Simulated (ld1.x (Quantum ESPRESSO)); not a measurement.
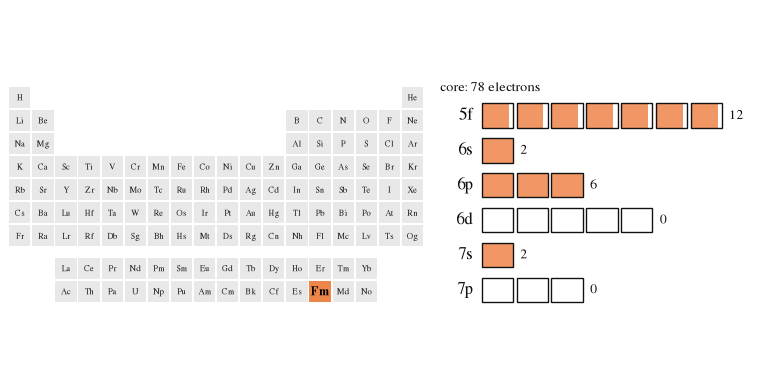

Left, the place of fermium in the periodic table; right, the valence shells of the reference configuration: a box for each of the 2l + 1 orbitals, shaded by the share of the shell that is filled, with the electron count at the right.

**Pseudopotential generation, with input and output: Fm**

Fermium (Fm, Z = 100), core [Xe] 4f14 5d10, reference valence 5f12 6s2 6p6 6d0 7s2 7p0, valence charge 22. Level asked for: ultrasoft potential, LDA (PZ), scalar-relativistic, made with ld1.x (Quantum ESPRESSO) 7.5.

### The input
```
 &input
   title='Fm', zed=100., rel=1, dft='PZ', iswitch=3,
   config='[Rn] 5f12 6d0 7s2 7p0',
   nld=4, rlderiv=3.65, eminld=-6.0, emaxld=5.0, deld=0.02
 /
 &inputp
   pseudotype=3, tm=.true., lloc=-2, rcloc=2.90,
   nlcc=.false.,
   file_pseudopw='Fm.UPF', file_wfcaegen='ae.wfc', file_wfcncgen='nc.wfc', file_beta='beta', file_chi='chi', file_wfcusgen='us.wfc'
 /
8
6S  1  0   2.00   0.00  1.85  2.30  0.0
7S  2  0   2.00   0.00  1.85  2.30  0.0
6P  2  1   6.00   0.00  3.15  3.35  0.0
7P  3  1   0.00   0.00  3.15  3.35  0.0
6D  3  2   0.00   0.00  2.80  3.25  0.0
6D  3  2   0.00   2.30  2.80  3.25  0.0
5F  4  3  12.00   0.00  0.65  0.90  0.0
5F  4  3   0.00  -0.05  0.65  0.90  0.0
 &test
   configts(1)='5f12 6s2 6p6 6d0 7s2 7p0'
 /
```

Hardware: 1 CPU thread, shared host.

Run as:
```bash
ld1.x < Fm.in > Fm.out
```

### Log
```
     Program LD1 v.7.5
     --------------------------- All-electron run ----------------------------

     Fm
     scalar relativistic calculation

     atomic number is100.00
     dft =PZ   lsd =0 sic =0 latt =0  beta=0.20 tr2=1.0E-14
     Exchange-correlation= PZ
                           (   1   1   0   0   0   0   0)
     mesh =1297 r(mesh) =  98.97129 a.u. xmin = -7.00 dx = 0.01250
     1 Ry =  13.60569312 eV, c = 137.03599908

     n l     nl                  e(Ry)          e(Ha)          e(eV)
     1 0     1S 1( 2.00)    -10502.1948     -5251.0974   -142889.6391
     2 0     2S 1( 2.00)     -2029.2836     -1014.6418    -27609.8098
     2 1     2P 1( 6.00)     -1627.1967      -813.5983    -22139.1385
     3 0     3S 1( 2.00)      -525.4735      -262.7367     -7149.4312
     3 1     3P 1( 6.00)      -416.1347      -208.0674     -5661.8017
     4 0     4S 1( 2.00)      -140.0004       -70.0002     -1904.8025
     4 1     4P 1( 6.00)      -104.4663       -52.2331     -1421.3358
     3 2     3D 1(10.00)      -334.1395      -167.0697     -4546.1991
     5 0     5S 1( 2.00)       -32.1570       -16.0785      -437.5185
     5 1     5P 1( 6.00)       -20.7322       -10.3661      -282.0754
     4 2     4D 1(10.00)       -73.2527       -36.6264      -996.6541
     6 0     6S 1( 2.00)        -4.4360        -2.2180       -60.3554
     5 2     5D 1(10.00)       -10.0329        -5.0165      -136.5049
     4 3     4F 1(14.00)       -41.6592       -20.8296      -566.8023
     6 1     6P 1( 6.00)        -1.8467        -0.9234       -25.1259
     5 3     5F 1(12.00)        -0.3770        -0.1885        -5.1296
     6 2     6D 1( 0.00)        -0.0495        -0.0248        -0.6735
     7 0     7S 1( 2.00)        -0.3133        -0.1567        -4.2628
     7 1     7P 1( 0.00)        -0.0651        -0.0326        -0.8859

     final scf error:  2.4E-15 reached in  25 iterations

     Etot =  -69433.738032 Ry,  -34716.869016 Ha, -944694.132039 eV

     Ekin =   85305.246254 Ry,   42652.623127 Ha, 1160637.002317 eV
     Encl = -179202.865757 Ry,  -89601.432879 Ha,-2438179.198253 eV
     Eh   =   25532.662393 Ry,   12766.331197 Ha,  347389.569132 eV
     Exc  =   -1068.780922 Ry,    -534.390461 Ha,  -14541.505234 eV

     normalization and overlap integrals

     s(1S/1S) =  1.000000  <r> =   0.0120  <r2> =    0.0002  r(max) =   0.0069
     s(2S/2S) =  1.000000  <r> =   0.0502  <r2> =    0.0030  r(max) =   0.0421
     s(2P/2P) =  1.000000  <r> =   0.0481  <r2> =    0.0028  r(max) =   0.0372
     s(3S/3S) =  1.000000  <r> =   0.1300  <r2> =    0.0194  r(max) =   0.1203
     s(3P/3P) =  1.000000  <r> =   0.1364  <r2> =    0.0216  r(max) =   0.1249
     s(4S/4S) =  1.000000  <r> =   0.2792  <r2> =    0.0879  r(max) =   0.2678
     s(4P/4P) =  1.000000  <r> =   0.3050  <r2> =    0.1055  r(max) =   0.2886
     s(3D/3D) =  1.000000  <r> =   0.1247  <r2> =    0.0182  r(max) =   0.1023
     s(5S/5S) =  1.000000  <r> =   0.5656  <r2> =    0.3576  r(max) =   0.5392
     s(5P/5P) =  1.000000  <r> =   0.6430  <r2> =    0.4642  r(max) =   0.6110
     s(4D/4D) =  1.000000  <r> =   0.3151  <r2> =    0.1141  r(max) =   0.2922
     s(6S/6S) =  1.000000  <r> =   1.2498  <r2> =    1.7481  r(max) =   1.1415
     s(5D/5D) =  1.000000  <r> =   0.7432  <r2> =    0.6275  r(max) =   0.6753
     s(4F/4F) =  1.000000  <r> =   0.3047  <r2> =    0.1078  r(max) =   0.2484
     s(6P/6P) =  1.000000  <r> =   1.6116  <r2> =    2.9428  r(max) =   1.3942
     s(5F/5F) =  1.000000  <r> =   1.1257  <r2> =    1.6002  r(max) =   0.8248
     s(6D/6D) =  1.000000  <r> =   4.0126  <r2> =   20.9049  r(max) =   2.4165
     s(7S/7S) =  1.000000  <r> =   3.7941  <r2> =   16.4160  r(max) =   3.1419
     s(7P/7P) =  1.000000  <r> =   6.1768  <r2> =   44.3178  r(max) =   4.9895

     ------------------------ End of All-electron run ------------------------

     --------------------- Generating US pseudopotential ---------------------

      Generating local potential from pseudized AE potential:
      Matching radius rcloc =   2.9000
      Enforcing V''(0)=0 (lloc=-2)

      Local pseudo, rcloc= 2.915 Estimated cut-off energy=     3.86 Ry

      Wfc   6S  rcut= 1.859  Using Troullier-Martins method
      Wfc-us  6S rcutus= 2.328  Estimated cut-off energy=    10.66 Ry

      Wfc   7S  rcut= 1.859  Using Troullier-Martins method
      Wfc-us  7S rcutus= 2.328  Estimated cut-off energy=    21.58 Ry

      Wfc   6P  rcut= 3.142  Using Troullier-Martins method
      Wfc-us  6P rcutus= 3.387  Estimated cut-off energy=     7.82 Ry

      Wfc   7P  rcut= 3.142  Using Troullier-Martins method
      Wfc-us  7P rcutus= 3.387  Estimated cut-off energy=    14.60 Ry

      Wfc   6D  rcut= 2.773  Using Troullier-Martins method
      Wfc-us  6D rcutus= 3.221  Estimated cut-off energy=    10.85 Ry

      Wfc   6D  rcut= 2.773  Using Troullier-Martins method
      Wfc-us  6D rcutus= 3.221  Estimated cut-off energy=    10.20 Ry

      Wfc   5F  rcut= 0.650  Using Troullier-Martins method
      Wfc-us  5F rcutus= 0.900  Estimated cut-off energy=   189.45 Ry

      Wfc   5F  rcut= 0.650  Using Troullier-Martins method
      Wfc-us  5F rcutus= 0.900  Estimated cut-off energy=   190.12 Ry

       Warning: n=2, l=1 expected 0 nodes, found 1
       Setting wfc to zero for this iteration
       (This warning will only be printed once per wavefunction)

       Zero norm: self consistency problem; state:  3 (l=  1, j=0.0)

     ------------------- End of pseudopotential generation -------------------

     --------------------------- All-electron run ----------------------------

     Fm
     scalar relativistic calculation

     atomic number is100.00
     dft =PZ   lsd =0 sic =0 latt =0  beta=0.20 tr2=1.0E-14
     Exchange-correlation= PZ
                           (   1   1   0   0   0   0   0)
     mesh =1297 r(mesh) =  98.97129 a.u. xmin = -7.00 dx = 0.01250
     1 Ry =  13.60569312 eV, c = 137.03599908

     n l     nl                  e(Ry)          e(Ha)          e(eV)
     1 0     1S 1( 2.00)    -10502.1948     -5251.0974   -142889.6391
     2 0     2S 1( 2.00)     -2029.2836     -1014.6418    -27609.8098
     2 1     2P 1( 6.00)     -1627.1967      -813.5983    -22139.1385
     3 0     3S 1( 2.00)      -525.4735      -262.7367     -7149.4312
     3 1     3P 1( 6.00)      -416.1347      -208.0674     -5661.8017
     4 0     4S 1( 2.00)      -140.0004       -70.0002     -1904.8025
     4 1     4P 1( 6.00)      -104.4663       -52.2331     -1421.3358
     3 2     3D 1(10.00)      -334.1395      -167.0697     -4546.1991
     5 0     5S 1( 2.00)       -32.1570       -16.0785      -437.5185
     5 1     5P 1( 6.00)       -20.7322       -10.3661      -282.0754
     4 2     4D 1(10.00)       -73.2527       -36.6264      -996.6541
     6 0     6S 1( 2.00)        -4.4360        -2.2180       -60.3554
     5 2     5D 1(10.00)       -10.0329        -5.0165      -136.5049
     4 3     4F 1(14.00)       -41.6592       -20.8296      -566.8023
     6 1     6P 1( 6.00)        -1.8467        -0.9234       -25.1259
     5 3     5F 1(12.00)        -0.3770        -0.1885        -5.1296
     6 2     6D 1( 0.00)        -0.0495        -0.0248        -0.6735
     7 0     7S 1( 2.00)        -0.3133        -0.1567        -4.2628
     7 1     7P 1( 0.00)        -0.0651        -0.0326        -0.8859

     final scf error:  2.4E-15 reached in  25 iterations

     Etot =  -69433.738032 Ry,  -34716.869016 Ha, -944694.132039 eV

     Ekin =   85305.246254 Ry,   42652.623127 Ha, 1160637.002317 eV
     Encl = -179202.865757 Ry,  -89601.432879 Ha,-2438179.198253 eV
     Eh   =   25532.662393 Ry,   12766.331197 Ha,  347389.569132 eV
     Exc  =   -1068.780922 Ry,    -534.390461 Ha,  -14541.505234 eV

     normalization and overlap integrals

     s(1S/1S) =  1.000000  <r> =   0.0120  <r2> =    0.0002  r(max) =   0.0069
     s(2S/2S) =  1.000000  <r> =   0.0502  <r2> =    0.0030  r(max) =   0.0421
     s(2P/2P) =  1.000000  <r> =   0.0481  <r2> =    0.0028  r(max) =   0.0372
     s(3S/3S) =  1.000000  <r> =   0.1300  <r2> =    0.0194  r(max) =   0.1203
     s(3P/3P) =  1.000000  <r> =   0.1364  <r2> =    0.0216  r(max) =   0.1249
     s(4S/4S) =  1.000000  <r> =   0.2792  <r2> =    0.0879  r(max) =   0.2678
     s(4P/4P) =  1.000000  <r> =   0.3050  <r2> =    0.1055  r(max) =   0.2886
     s(3D/3D) =  1.000000  <r> =   0.1247  <r2> =    0.0182  r(max) =   0.1023
     s(5S/5S) =  1.000000  <r> =   0.5656  <r2> =    0.3576  r(max) =   0.5392
     s(5P/5P) =  1.000000  <r> =   0.6430  <r2> =    0.4642  r(max) =   0.6110
     s(4D/4D) =  1.000000  <r> =   0.3151  <r2> =    0.1141  r(max) =   0.2922
     s(6S/6S) =  1.000000  <r> =   1.2498  <r2> =    1.7481  r(max) =   1.1415
     s(5D/5D) =  1.000000  <r> =   0.7432  <r2> =    0.6275  r(max) =   0.6753
     s(4F/4F) =  1.000000  <r> =   0.3047  <r2> =    0.1078  r(max) =   0.2484
     s(6P/6P) =  1.000000  <r> =   1.6116  <r2> =    2.9428  r(max) =   1.3942
     s(5F/5F) =  1.000000  <r> =   1.1257  <r2> =    1.6002  r(max) =   0.8248
     s(6D/6D) =  1.000000  <r> =   4.0126  <r2> =   20.9049  r(max) =   2.4165
     s(7S/7S) =  1.000000  <r> =   3.7941  <r2> =   16.4160  r(max) =   3.1419
     s(7P/7P) =  1.000000  <r> =   6.1768  <r2> =   44.3178  r(max) =   4.9895

     ------------------------ End of All-electron run ------------------------

     Computing logarithmic derivative in   3.62770

       Warning: n=4, l=3 expected 0 nodes, found 1
       Setting wfc to zero for this iteration
       (This warning will only be printed once per wavefunction)

       Zero norm: self consistency problem; state:  1 (l=  3, j=0.0)

       Warning: n=1, l=0 expected 0 nodes, found 1
       Setting wfc to zero for this iteration
       (This warning will only be printed once per wavefunction)

       Zero norm: self consistency problem; state:  2 (l=  0, j=0.0)
       Zero norm: self consistency problem; state:  3 (l=  1, j=0.0)
       Zero norm: self consistency problem; state:  3 (l=  1, j=0.0)
       Zero norm: self consistency problem; state:  1 (l=  3, j=0.0)
       Zero norm: self consistency problem; state:  2 (l=  0, j=0.0)

       Warning: n=2, l=0 expected 1 nodes, found 2
       Setting wfc to zero for this iteration
       (This warning will only be printed once per wavefunction)

       Zero norm: self consistency problem; state:  5 (l=  0, j=0.0)

 %%%%%%%%%%%%%%%%%%%%%%%%%%%%%%%%%%%%%%%%%%%%%%%%%%%%%%%%%%%%%%%%%%%%%%%%%%%%%%
     Error in routine chargeps (1):
     negative rho
 %%%%%%%%%%%%%%%%%%%%%%%%%%%%%%%%%%%%%%%%%%%%%%%%%%%%%%%%%%%%%%%%%%%%%%%%%%%%%%

     stopping ...
```

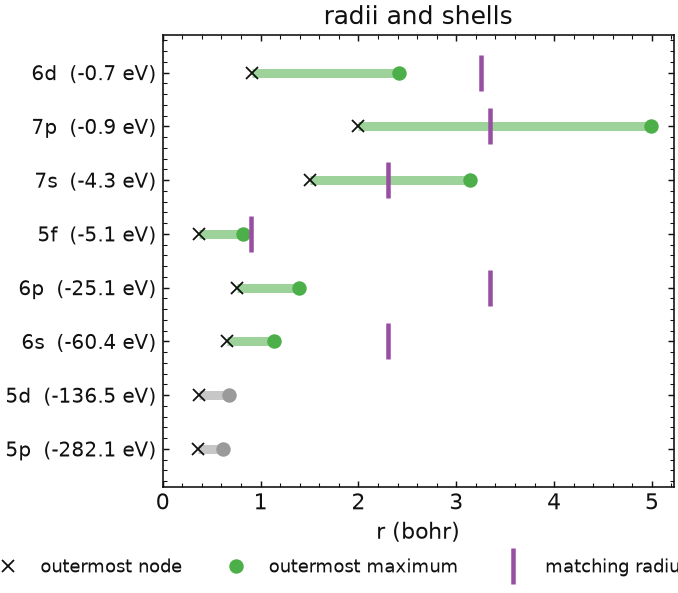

Outer shells of the all-electron reference atom: each bar runs from the outermost node (or the nucleus) to the outermost maximum of u(r); the tick is the radius chosen for the pseudo-wave. Shells without a tick have no pseudo-wave of their own. Levels, nodes and maxima are from ld1.x, scalar-relativistic.

- Radii against the shells: 6s: 2.30 bohr, outside the maximum; 6p: 3.35 bohr, outside the maximum; 5f: 0.90 bohr, outside the maximum; 7s: 2.30 bohr, between node and maximum; 7p: 3.35 bohr, between node and maximum; 6d: 3.25 bohr, outside the maximum.

### What the run reported

```tsv
quantity	value
outcome	ended with an error
wall time	1.4 s
```

### Diagnosis

The generator stopped with the message “chargeps: negative rho”. In words: the spherical valence density built from the smooth waves and the augmentation charge turned negative at some radius.
